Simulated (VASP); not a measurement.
# States at the surface and inside: W(100)

A slab of 9 layers with W(100) faces, relaxed. Computed with PBE in VASP (a plane-wave cutoff of 320 eV and 10 × 10 × 1 k-points). The map gives each layer's density of states an atom. Energies come in steps of 0.2 eV.

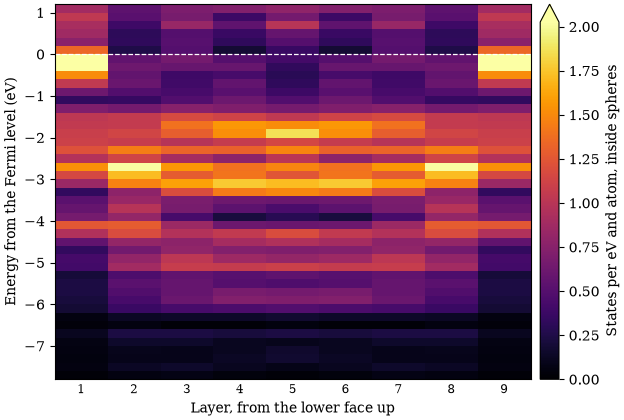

On average between −2 and 0 eV the outermost layers have 1.2 states per eV and atom, the middle layer 0.73. Between 0 and 1 eV the outermost layers have 0.98 states per eV and atom on average, the middle layer 0.62. The clean W(100) surface reconstructs in reality, which this small cell leaves out. Spin–orbit coupling is left out.

The run (VASP, SCF, PBE, W, 9 atoms, k-mesh 10×10×1, cutoff 320 eV) took 23 s on 4 MPI ranks of Intel Xeon 6975P-C (Granite Rapids), shared host.
